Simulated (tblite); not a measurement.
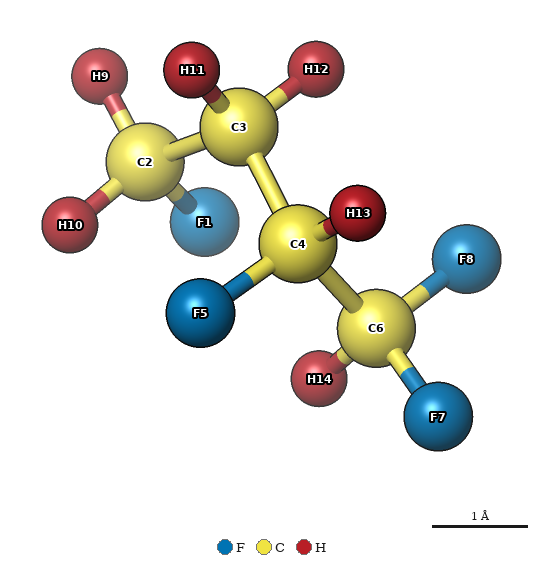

C4H6F4, before the relaxation. Style: ball-and-stick. Shown from a free direction.

Level of theory: tblite, GFN2-xTB geometry optimisation, gas phase.

```xyz
14

F     1.0294    1.3772   -0.9576
C     1.5854    0.3059   -0.3695
C     0.5886   -0.8312   -0.3028
C    -0.6121   -0.5002    0.5827
F    -0.1361   -0.2556    1.8541
C    -1.4695    0.6615    0.1197
F    -2.5990    0.7191    0.8694
F    -1.8667    0.4604   -1.1520
H     2.4668    0.0101   -0.9534
H     1.9242    0.5981    0.6414
H     1.0791   -1.7221    0.0814
H     0.2220   -1.0575   -1.3162
H    -1.2505   -1.3961    0.6797
H    -0.9623    1.6299    0.2011
```

Where does the relaxation end?

Answer. The energy falls by 1.30 kcal/mol in 35 geometry steps. F1 moves most after the best rigid fit: 0.10 Å. Largest moves by element: F 0.10 Å, H 0.08 Å, C 0.04 Å. Near-neighbour distances that change, for instance: F1–C2 1.343 → 1.373 Å, C4–C6 1.516 → 1.536 Å, C2–C3 1.514 → 1.525 Å, C2–H10 1.105 → 1.095 Å. Among the angles between lasting bonds that change: C3–C4–C6 115.7° → 112.9°, C3–C4–F5 107.5° → 109.6°, H9–C2–H10 108.2° → 110.2°.

Step by step:

| step | E − E(0), kcal/mol |
| --- | --- |
| 0 | 0.00 |
| 1 | -0.81 |
| 2 | -0.90 |
| 3 | -1.03 |
| 4 | -1.07 |
| 5 | -1.10 |
| 6 | -1.12 |
| 7 | -1.15 |
| 8 | -1.17 |
| 9 | -1.18 |
| 10 | -1.19 |
| 11 | -1.21 |
| 13 | -1.23 |
| 14 | -1.23 |
| 15 | -1.24 |
| 17 | -1.26 |
| 18 | -1.26 |
| 19 | -1.27 |
| 21 | -1.28 |
| 22 | -1.28 |
| 23 | -1.29 |
| 24 | -1.29 |
| 26 | -1.29 |
| 27 | -1.29 |
| 28 | -1.29 |
| 30 | -1.30 |
| 31 | -1.30 |
| 32 | -1.30 |
| 34 | -1.30 |
| 35 | -1.30 |

The structure at the end:

```xyz
14

F     1.1083    1.3974   -1.0201
C     1.5988    0.2968   -0.3609
C     0.5663   -0.8245   -0.3268
C    -0.6035   -0.5281    0.6119
F    -0.1241   -0.2182    1.8635
C    -1.4712    0.6453    0.1342
F    -2.6142    0.6996    0.8540
F    -1.8426    0.4403   -1.1486
H     2.4927   -0.0188   -0.9062
H     1.8673    0.6245    0.6483
H     1.0654   -1.7301    0.0184
H     0.1730   -0.9945   -1.3297
H    -1.2465   -1.4098    0.7307
H    -0.9704    1.6198    0.2093
```

The end point in the same view:

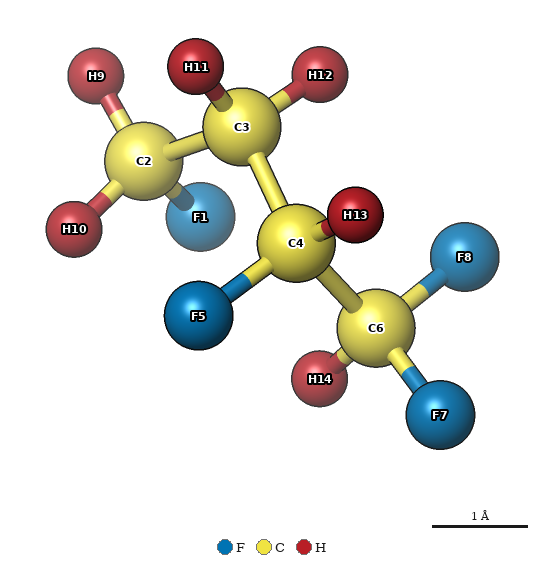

Run time: the GFN2-xTB geometry optimisation behind this (14 atoms in its input) took 0.27 s (wall time) on one thread of Arm Neoverse N1, with a peak memory of 0.18 GiB. The host was shared with other jobs, which can slow a run.
